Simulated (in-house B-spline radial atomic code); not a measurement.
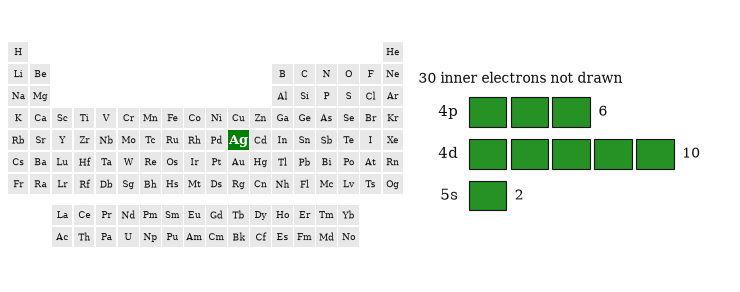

*Left, the place of silver in the periodic table; right, the outer shells of the closed core: a box for each of the 2l + 1 orbitals, shaded by the share of the shell that is filled, with the electron count at the right.*

## Run report: Ag⁻, many-body perturbation calculation

System: Ag⁻, core [Kr] 4d10 5s2.
Method: relativistic RPA (time-dependent Dirac-Hartree-Fock) and second-order many-body perturbation theory, no-pair Dirac-Coulomb, closed shell, B-spline basis (in-house B-spline radial atomic code).

## The input
```
basis_form = 2
Z = 47
core_configuration = [Kr] 4d10 5s2
rms_radius = 4.5454
mass_number = 107
speed_of_light = 137.035999084
```

Launched within a batch (the task file carries these settings):
```bash
python <driver script> task.json out
```

The program writes its results to a structured record and prints no log; tables and figures of this report are taken from that record.

## What the run reported

- outcome: ended with an error
- hardware: 1 CPU thread, shared host

## What went wrong

The run ended with an error; the driver noted: error: ZeroDivisionError('float division by zero').
